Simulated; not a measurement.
# Electron transmission: linear Ga chain; one atom moved sideways, not relaxed

The transmission of a linear Ga chain; one atom moved sideways, not relaxed, at zero bias (PBE). The grey steps count the channels that the perfect lead has open at each energy, the most that could pass. Both spins are treated alike.

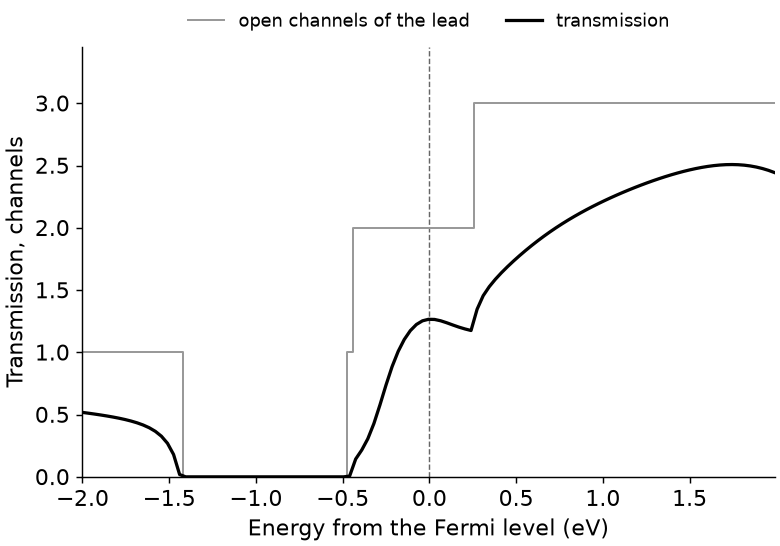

At the Fermi level the lead offers two channels for each spin, of which 1.27 get through. That makes a conductance of 1.27 G₀ (G₀ = 2e²/h). The leads are straight, evenly spaced chains, which a free chain of such atoms needn't be. Between the leads the chain isn't straight: an atom stands 1.2 Å off the axis.

Unless a measurement is named, the values are calculated.

Measured cost: 53 s on 4 threads of Arm Neoverse V1, shared host (SCF, transmission and DOS, PBE, Ga, 14 atoms, k-mesh 1×1×4, cutoff 420 eV).
